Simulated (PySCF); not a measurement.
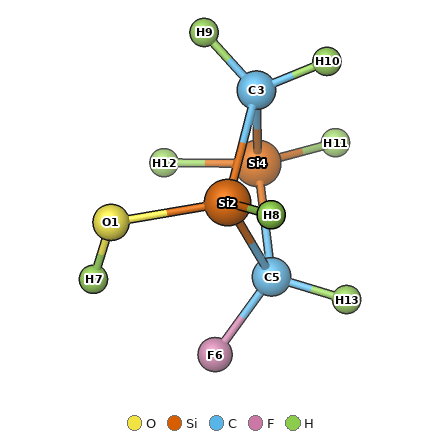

C₂H₇FOSi₂, SMILES O[Si@@H]1C[SiH2][C@@H]1F. Vertical core-electron binding energies by ΔSCF (SCAN, pcX-1 on the ionised atom, pcseg-1 elsewhere, spin-free X2C; PySCF, at a PBE0-D3(BJ)/def2-SVP geometry (no frequency check)), gas phase, against the vacuum level. One atom of each kind was ionised; within a panel, areas follow the number of like atoms and 2j + 1 (2p levels are split by first-order spin-orbit coupling, an approximation), each panel is scaled alone, Gaussians of 0.8 eV full width. Only the regions named are shown. Lines closer than the width merge in the curve. The order of lines from different atoms under 0.3 eV apart is within the error of the method.

### Predict the Si 2p and C 1s photoelectron lines.

| level | atoms | binding energy (eV) |
| --- | --- | --- |
| Si 2p1/2 | Si2 | 108.1 |
| Si 2p1/2 | Si4 | 107.6 |
| Si 2p3/2 | Si2 | 107.5 |
| Si 2p3/2 | Si4 | 107.0 |
| C 1s | C5 | 291.8 |
| C 1s | C3 | 289.9 |

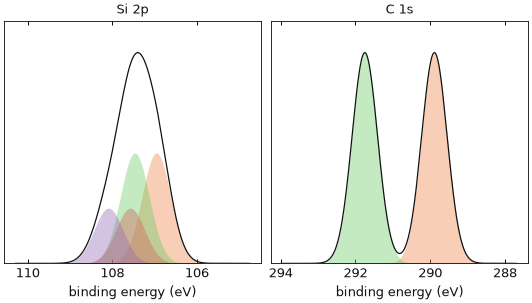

Caveats: one conformer of a flexible molecule.

Cost: the PySCF run behind this (13 atoms in its input) took 83 s (wall time) on one thread of Arm Neoverse N1, with a peak memory of 0.56 GiB. The host was shared with other jobs.
